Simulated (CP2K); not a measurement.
## Core excitations of phenol

Wanted: line positions and strengths at the O K edge of phenol.

Calculated with CP2K 2026.2; linear-response TDDFT with core-valence separation, all-electron GAPW.

**1. The structure**

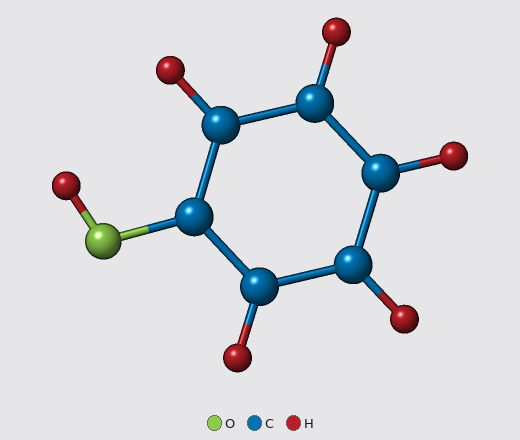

The cell as given, tilted (oxygen green, carbon blue, hydrogen red).

Bond lengths: O1–C2 1.364 Å, C2–C3 1.390 Å, C3–C4 1.395 Å, C4–C5 1.395 Å, C5–C6 1.396 Å, C2–C7 1.392 Å, C6–C7 1.396 Å, O1–H8 0.971 Å, C3–H9 1.086 Å, C4–H10 1.087 Å, C5–H11 1.087 Å, C6–H12 1.087 Å, C7–H13 1.085 Å. Angles: O1–C2–C3 117.8°, O1–C2–C7 121.4°, C3–C2–C7 120.9°, C2–O1–H8 108.5°, C2–C3–C4 119.7°, C2–C3–H9 120.0°, C4–C3–H9 120.3°, C3–C4–C5 119.9°, C3–C4–H10 119.9°, C5–C4–H10 120.1°, C4–C5–C6 120.0°, C4–C5–H11 119.9°, C6–C5–H11 120.0°, C5–C6–C7 120.1°.

**2. Relaxing the start structure**

The start structure is a rough guess, built from the bonding pattern.

run.inp reads:

```
&GLOBAL
  PROJECT mol
  RUN_TYPE GEO_OPT
  PRINT_LEVEL LOW
  PREFERRED_DIAG_LIBRARY SCALAPACK
&END GLOBAL
&MOTION
  &GEO_OPT
    OPTIMIZER BFGS
    MAX_ITER 60
    MAX_FORCE 6.0E-4
    MAX_DR 6.0E-3
    RMS_DR 3.0E-3
  &END GEO_OPT
&END MOTION
&FORCE_EVAL
  &DFT
    BASIS_SET_FILE_NAME BASIS_MOLOPT_UZH
    POTENTIAL_FILE_NAME POTENTIAL_UZH
    CHARGE 0
    &MGRID
      CUTOFF 320
      REL_CUTOFF 40
    &END MGRID
    &SCF
      EPS_SCF 1.0E-6
      MAX_SCF 60
    &END SCF
    &XC
      &XC_FUNCTIONAL PBE
      &END XC_FUNCTIONAL
    &END XC
  &END DFT
  &SUBSYS
    &CELL
      ABC 13 13 13
      PERIODIC XYZ
    &END CELL
    &TOPOLOGY
      &CENTER_COORDINATES
      &END CENTER_COORDINATES
    &END TOPOLOGY
    &COORD
      O     2.438300   -0.394200   -0.341700
      C     1.101900   -0.192000   -0.160600
      C     0.234200   -1.204000   -0.555900
      C    -1.140500   -1.038900   -0.388900
      C    -1.637600    0.137800    0.172500
      C    -0.759900    1.149200    0.566800
      C     0.616500    0.985900    0.400500
      H     2.914000    0.389600   -0.022300
      H     0.627600   -2.117500   -0.992300
      H    -1.822500   -1.827100   -0.696300
      H    -2.709100    0.266400    0.302700
      H    -1.150000    2.064700    1.003900
      H     1.287100    1.780200    0.711500
    &END COORD
    &KIND O
      BASIS_SET TZV2P-MOLOPT-PBE-GTH-q6
      POTENTIAL GTH-PBE-q6
    &END KIND
    &KIND C
      BASIS_SET TZV2P-MOLOPT-PBE-GTH-q4
      POTENTIAL GTH-PBE-q4
    &END KIND
    &KIND H
      BASIS_SET TZV2P-MOLOPT-PBE-GTH-q1
      POTENTIAL GTH-PBE-q1
    &END KIND
  &END SUBSYS
&END FORCE_EVAL
```

The run is started by

```console
> OMP_NUM_THREADS=4 cp2k.psmp -i run.inp -o run.out
```

Numbers of over 12 decimals in the logs are rounded to 6 here.

Log:

```text
 [... set-up and first SCF ...]
    16 DIIS/Diag.  0.37E-06    0.8     0.00000071       -53.7121756250 -9.41E-12
  *** SCF run converged in    16 steps ***
  Electronic density on regular grids:        -35.9999999551        0.0000000449
  Core density on regular grids:               35.9999999975       -0.0000000025
  Total charge density on r-space grids:        0.0000000424
  Total charge density g-space grids:           0.0000000424
  Overlap energy of the core charge distribution:               3.16934e-06
[...]
Total charge density on r-space grids:        0.0000000524
  Total charge density g-space grids:           0.0000000524
  Overlap energy of the core charge distribution:               2.86509e-06
  Self energy of the core charge distribution:               -129.969787
  Core Hamiltonian energy:                                     39.841997
  Hartree energy:                                              52.489291
  Exchange-correlation energy:                                -16.074432
  Total energy:                                               -53.712928
 ENERGY| Total FORCE_EVAL ( QS ) energy [hartree]            -53.712928
```

Run time: 81 s. Hardware: 4 threads of Arm Neoverse V2, shared host; peak memory 1.3 GiB.

The optimisation converged. Bond lengths (Å): O1–C2 1.379, C2–C3 1.400, C2–C7 1.400, C3–C4 1.396, C4–C5 1.400, C5–C6 1.398, C6–C7 1.397, O–H 0.973, C–H 1.089 to 1.092.

**3. O K edge, PBEh(45%), aug-cc-pVDZ**

One atom of each bonding pattern is excited: O1 (bonded to C and H).

run.inp reads:

```
&GLOBAL
  PROJECT mol
  RUN_TYPE ENERGY
  PRINT_LEVEL LOW
  PREFERRED_DIAG_LIBRARY SCALAPACK
&END GLOBAL
&FORCE_EVAL
  &DFT
    BASIS_SET_FILE_NAME EMSL_BASIS_SETS
    POTENTIAL_FILE_NAME POTENTIAL
    AUTO_BASIS RI_XAS MEDIUM
    CHARGE 0
    &MGRID
      CUTOFF 300
      REL_CUTOFF 50
      NGRIDS 5
    &END MGRID
    &QS
      METHOD GAPW
    &END QS
    &POISSON
      PERIODIC NONE
      PSOLVER WAVELET
    &END POISSON
    &SCF
      SCF_GUESS ATOMIC
      EPS_SCF 1.0E-07
      MAX_SCF 60
    &END SCF
    &XC
      &XC_FUNCTIONAL
        &HYB_GGA_XC_PBEH
          _BETA 0.45
        &END HYB_GGA_XC_PBEH
      &END XC_FUNCTIONAL
      &HF
        FRACTION 0.45
        &MEMORY
          MAX_MEMORY 6000
        &END MEMORY
      &END HF
    &END XC
    &XAS_TDP
      &DONOR_STATES
        DEFINE_EXCITED BY_INDEX
        ATOM_LIST 1
        STATE_TYPES 1s
        N_SEARCH 7
        LOCALIZE
      &END DONOR_STATES
      TAMM_DANCOFF T
      N_EXCITED 30
      GRID O 150 200
      &KERNEL
        RI_REGION 3
        &XC_FUNCTIONAL
          &HYB_GGA_XC_PBEH
            _BETA 0.45
          &END HYB_GGA_XC_PBEH
        &END XC_FUNCTIONAL
        &EXACT_EXCHANGE
          FRACTION 0.45
        &END EXACT_EXCHANGE
      &END KERNEL
    &END XAS_TDP
    &LOCALIZE
    &END LOCALIZE
  &END DFT
  &SUBSYS
    &CELL
      ABC 14 14 14
      PERIODIC NONE
    &END CELL
    &TOPOLOGY
      &CENTER_COORDINATES
      &END CENTER_COORDINATES
    &END TOPOLOGY
    &COORD
      O     2.455066   -0.393428   -0.355547
      C     1.105488   -0.188390   -0.162803
      C     0.232012   -1.209105   -0.557007
      C    -1.142463   -1.037197   -0.385478
      C    -1.653354    0.138858    0.175897
      C    -0.771582    1.149028    0.569868
      C     0.606365    0.990063    0.403889
      H     2.933232    0.387361   -0.025623
      H     0.640781   -2.119669   -0.993709
      H    -1.821022   -1.832257   -0.695462
      H    -2.727173    0.264883    0.305460
      H    -1.153351    2.070305    1.009710
      H     1.296001    1.779547    0.710805
    &END COORD
    &KIND O
      BASIS_SET aug-cc-pVDZ
      POTENTIAL ALL
    &END KIND
    &KIND C
      BASIS_SET aug-cc-pVDZ
      POTENTIAL ALL
    &END KIND
    &KIND H
      BASIS_SET aug-cc-pVDZ
      POTENTIAL ALL
    &END KIND
  &END SUBSYS
&END FORCE_EVAL
```

Log:

```text
[banner, memory and clock lines left out]
 [... set-up lines ...]
 [... banner ...]
 TOTAL NUMBERS AND MAXIMUM NUMBERS
  Total number of            - Atomic kinds:                                   3
                             - Atoms:                                         13
                             - Shell sets:                                    86
                             - Shells:                                        93
                             - Primitive Cartesian functions:                161
                             - Cartesian basis functions:                    229
                             - Spherical basis functions:                    215
  Maximum angular momentum of the orbital basis functions:                     2
 SCF PARAMETERS         Density guess:                                    ATOMIC
                        max_scf:                                              60
                        max_scf_history:                                       0
                        max_diis:                                              4
                        eps_scf:                                        1.00E-07
                        eps_scf_history:                                0.00E+00
                        eps_diis:                                       1.00E-01
                        eps_eigval:                                     1.00E-05
                        level_shift [a.u.]:                             0.000000
                        Mixing method:                           DIRECT_P_MIXING
                        No outer SCF
 Extrapolation method: initial_guess
 Number of electrons:                                                         50
 Number of occupied orbitals:                                                 25
 Number of molecular orbitals:                                                25
 Number of orbital functions:                                                215
 Number of independent orbital functions:                                    215
 SCF WAVEFUNCTION OPTIMIZATION
  Step     Update method      Time    Convergence         Total energy    Change
     1 P_Mix/Diag. 0.40E+00   10.6     4.60857955      -309.3211984527 -3.09E+02
     2 P_Mix/Diag. 0.40E+00    2.4     2.66807969      -308.2059138258  1.12E+00
     3 P_Mix/Diag. 0.40E+00    2.5     1.59467942      -307.6966624112  5.09E-01
     4 P_Mix/Diag. 0.40E+00    2.5     0.96249474      -307.4527789355  2.44E-01
     5 P_Mix/Diag. 0.40E+00    2.5     0.58311486      -307.3293871125  1.23E-01
     6 P_Mix/Diag. 0.40E+00    2.5     0.35358928      -307.2638572271  6.55E-02
     7 P_Mix/Diag. 0.40E+00    2.6     0.21703849      -307.2277002255  3.62E-02
     8 P_Mix/Diag. 0.40E+00    2.5     0.13719661      -307.2071854818  2.05E-02
     9 P_Mix/Diag. 0.40E+00    2.5     0.08663578      -307.1953189736  1.19E-02
    10 DIIS/Diag.  0.72E-03    2.5     0.05904563      -307.1883659655  6.95E-03
    11 DIIS/Diag.  0.26E-04    2.5     0.00028227      -307.1781943068  1.02E-02
    12 DIIS/Diag.  0.12E-04    2.5     0.00003736      -307.1781943111 -4.33E-09
    13 DIIS/Diag.  0.72E-05    2.5     0.00002604      -307.1781943113 -1.70E-10
    14 DIIS/Diag.  0.14E-05    2.5     0.00000407      -307.1781943114 -8.40E-11
    15 DIIS/Diag.  0.54E-06    2.5     0.00000085      -307.1781943114 -6.59E-12
    16 DIIS/Diag.  0.69E-06    2.5     0.00000034      -307.1781943114 -3.41E-13
    17 DIIS/Diag.  0.64E-07    2.5     0.00000015      -307.1781943114  5.68E-14
    18 DIIS/Diag.  0.45E-07    2.5     0.00000006      -307.1781943114 -2.84E-13
  *** SCF run converged in    18 steps ***
  Electronic density on regular grids:        -36.9577730616       13.0422269384
  Core density on regular grids:               50.0000000000       -0.0000000000
  Hard and soft densities (Lebedev):         -274.0992630374     -261.0570355291
  Total Rho_soft + Rho1_hard - Rho1_soft      -50.0000005700
  Total charge density (r-space):              -0.0000005700
  Total Rho_soft + Rho0_soft (g-space):        -0.0000006512
  Overlap energy of the core charge distribution:               1.13707e-05
  Self energy of the core charge distribution:               -256.049444
  Core Hamiltonian energy:                                    -47.650344
  Hartree energy:                                              95.917158
  Exchange-correlation energy:                                 -9.854258
  Hartree-Fock Exchange energy:                               -18.646759
  GAPW| Exc from hard and soft atomic rho1:                   -14.529733
  GAPW| local Eh = 1 center integrals:                        -56.364826
  Total energy:                                              -307.178194
  !===========================================================================!
  !                              XAS TDP                                      !
  !    Starting TDDFPT driven X-rays absorption spectroscopy calculations     !
  !===========================================================================!
  # Create and initialize the XAS_TDP environment
 LOCALIZE| The spread relative to a set of orbitals is computed
 LOCALIZE| Orbitals to be localized: Those with index between          1 and        7
 LOCALIZE| Spread defined by the Berry phase operator
 LOCALIZE| Optimal unitary transformation generated by Jacobi algorithm
  XAS_TDP| Reference calculation: Restricted Closed-Shell Kohn-Sham
  XAS_TDP| Tamm-Dancoff Approximation (TDA): On
  XAS_TDP| Transition Dipole Representation: VELOCITY
  XAS_TDP| EPS_PGF_XAS: 1.0E-05 (= EPS_PGF_ORB)
  XAS_TDP| EPS_FILTER: 1.0E-10
  XAS_TDP| Radial Grid(s) Info: Kind,  na,  nr
                                   O, 150, 200
  XAS_TDP| RI Region's Radius:  3.00 Ang
  XAS_TDP| XC Kernel Functional(s) used for the kernel:
 [... set-up lines ...]
  XAS_TDP| Exact Exchange Kernel: Yes
  EXACT_EXCHANGE| Scale: 0.450
  EXACT_EXCHANGE| Potential : Coulomb
  EXACT_EXCHANGE| EPS_SCREENING: 1.0E-08
  XAS_TDP| Overlap matrix occupation:  1.00
  # Localizing core orbitals for better identification
    Spread Functional     sum_in -w_i ln(|z_in|^2)    sum_in w_i(1-|z_in|^2)
                          sum_in w_i(1-|z_in|^2)/n
    Initial Spread (Berry) :                 0.8494865272        0.8482806642
                                             0.1211829520
    Localization by iterative Jacobi rotation
    Localization  for spin   1 converged in      2 iterations
    Spread Functional     sum_in -w_i ln(|z_in|^2)    sum_in w_i(1-|z_in|^2)
                          sum_in w_i(1-|z_in|^2)/n
    Total Spread (Berry) :                   0.6441702526        0.6435970532
                                             0.0919424362
  # Diagonalize localized MOs wrt the KS matrix in the subspace of each excited
    atom for better donor state identification.
  # Assign the relevant subset of the    7  lowest energy MOs to excited atoms
                    Associated    Associated        Distance to   MO spread (Ang^2)
  Spin  MO index    atom index     atom kind    MO center (Ang)   -w_i ln(|z_ij|^2)
     1         1             1             O          1.187E-04           1.498E-02
  # Integrating the xc kernel on the atomic grids ...
      Excited atom, natoms in RI_REGION:
                 1                    7
  # Computing the RI 3-center Coulomb integrals ...
  # Computing the RI 3-center Exchange integrals for batch    1(/   1) of 1 atoms of kind: O
  # Start of calculations for donor state of type 1s for atom   1 of kind O
    The following localized MO(s) have been associated with the donor state(s)
    based on the overlap with the components of a minimal STO basis:
                                             Spin   MO index     overlap(sum)
                                                1          1          0.99529
    The next best overlap for spin 1 is 0.00000 for MO with index    1
    Mulliken population analysis retricted to the associated MO(s) yields:
                                                  Spin  MO index     charge
                                                     1         1      0.995
    Calculations done:
    First singlet XAS excitation energy (eV):                530.802142
  !===========================================================================!
  !     End of TDDFPT driven X-rays absorption spectroscopy calculations      !
  !===========================================================================!
 ENERGY| Total FORCE_EVAL ( QS ) energy [hartree]           -307.178194
```

Run time: 58 s. Hardware: 4 threads; peak memory 2.7 GiB; 2.7 min of CPU time.

215 basis functions. The leading line of an atom is its first one with 35 % of the strongest within 2.5 eV of its lowest line over the strength cut. The first lines with a strength over 0.0015, states within 0.01 eV together:

```csv
atom,energy (eV),states,"strength, one atom"
O1 (bonded to C and H),530.80,1,0.0192
,531.55,1,0.0101
,532.96,1,0.0077
,533.02,1,0.0056
,533.53,1,0.0122
,533.71,1,0.0050
,533.97,1,0.0039
```

On this uncorrected scale the thresholds (GW2X ionisation energy less its shift, from the run below) lie at O1 534.0 eV; lines above them are discretised continuum.

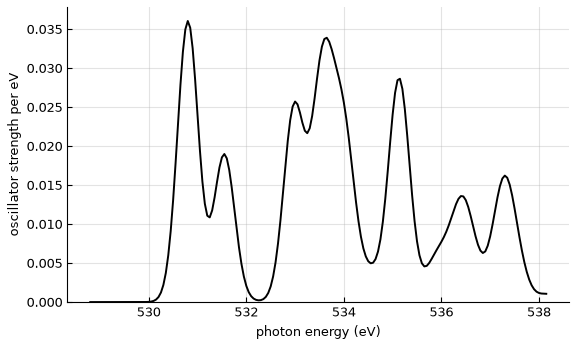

The O K spectrum of all atoms, Gaussian full width 0.5 eV.

**4. GW2X correction, O K edge**

Changed: GW2X switched on. The orbitals of the earlier run with this functional and basis are copied in, so most of the SCF is skipped.

Changes to run.inp since step 3:

```diff
@@ -25,3 +25,3 @@
     &SCF
-      SCF_GUESS ATOMIC
+      SCF_GUESS RESTART
       EPS_SCF 1.0E-07
@@ -64,2 +64,4 @@
       &END KERNEL
+      &GW2X
+      &END GW2X
     &END XAS_TDP
```

Log:

```text
 [... SCF ...]
 Total energy:                                              -307.178194
 [...]
  # Start of calculations for donor state of type 1s for atom   1 of kind O
    The following localized MO(s) have been associated with the donor state(s)
    based on the overlap with the components of a minimal STO basis:
                                             Spin   MO index     overlap(sum)
                                                1          1          0.99529
    The next best overlap for spin 1 is 0.00000 for MO with index    1
    Mulliken population analysis retricted to the associated MO(s) yields:
                                                  Spin  MO index     charge
                                                     1         1      0.995
    - GW2X correction for donor MO with spin  1 and MO index    1:
                             iteration                convergence (eV)
                                     1                       16.663161
                                     2                        4.449844
                                     3                        0.108368
                                     4                        0.000053
      Final GW2X shift for this donor MO (eV):   5.287422
    Calculations done:
    First singlet XAS excitation energy (eV):                536.089564
    Ionization potentials for XPS (GW2X):                    539.279530
  !===========================================================================!
  !     End of TDDFPT driven X-rays absorption spectroscopy calculations      !
  !===========================================================================!
 ENERGY| Total FORCE_EVAL ( QS ) energy [hartree]           -305.584686
```

Elapsed: 18 s, on 4 threads; peak memory 2.8 GiB; 51 s of CPU time.

The closing ENERGY line (-305.585 Ha) differs from the SCF total energy (-307.178 Ha); it is printed after the GW2X step and isn't used here.

Against PBEh(45%) in aug-cc-pVDZ, the leading line moves by +5.29 eV, to 536.09 eV.

```csv
atom,GW2X shift (eV),core ionisation energy (eV),leading line (eV),term value (eV)
O1,5.29,539.28,536.09,3.19
```

**5. Another functional, O K edge**

Changed: functional from PBEh(45%) to PBEh(60%).

Changes to run.inp since step 3:

```diff
@@ -32,3 +32,3 @@
         &HYB_GGA_XC_PBEH
-          _BETA 0.45
+          _BETA 0.60
         &END HYB_GGA_XC_PBEH
@@ -36,3 +36,3 @@
       &HF
-        FRACTION 0.45
+        FRACTION 0.6
         &MEMORY
@@ -57,3 +57,3 @@
           &HYB_GGA_XC_PBEH
-            _BETA 0.45
+            _BETA 0.60
           &END HYB_GGA_XC_PBEH
@@ -61,3 +61,3 @@
         &EXACT_EXCHANGE
-          FRACTION 0.45
+          FRACTION 0.6
         &END EXACT_EXCHANGE
```

Log:

```text
 [... SCF ...]
 Total energy:                                              -307.198960
 [...]
  # Start of calculations for donor state of type 1s for atom   1 of kind O
    The following localized MO(s) have been associated with the donor state(s)
    based on the overlap with the components of a minimal STO basis:
                                             Spin   MO index     overlap(sum)
                                                1          1          0.99594
    The next best overlap for spin 1 is 0.00000 for MO with index    1
    Mulliken population analysis retricted to the associated MO(s) yields:
                                                  Spin  MO index     charge
                                                     1         1      0.996
    Calculations done:
    First singlet XAS excitation energy (eV):                536.908237
  !===========================================================================!
  !     End of TDDFPT driven X-rays absorption spectroscopy calculations      !
  !===========================================================================!
 ENERGY| Total FORCE_EVAL ( QS ) energy [hartree]           -307.198960
```

Wall time 60 s (4 threads); peak memory 2.7 GiB.

Against PBEh(45%) in aug-cc-pVDZ, the leading line moves by +6.11 eV, to 536.91 eV; the strength of O1's goes from 0.0192 to 0.0273. The next line of O1 over the strength cut lies 1.38 eV higher, against 0.75.

[end of part 1 of 2]

[Banner, clock and machine lines of the logs are left out without a mark of their own.]

[Logs are printed without paths, hosts, clocks, repeated set-up lines and the standing remarks that a program may print on its own settings, such as how far it seeks lower states.]

[Hosts, paths, dates, database ids (printed as entryN), source tags and the programs' standing remarks are cut or masked in the printed files.]
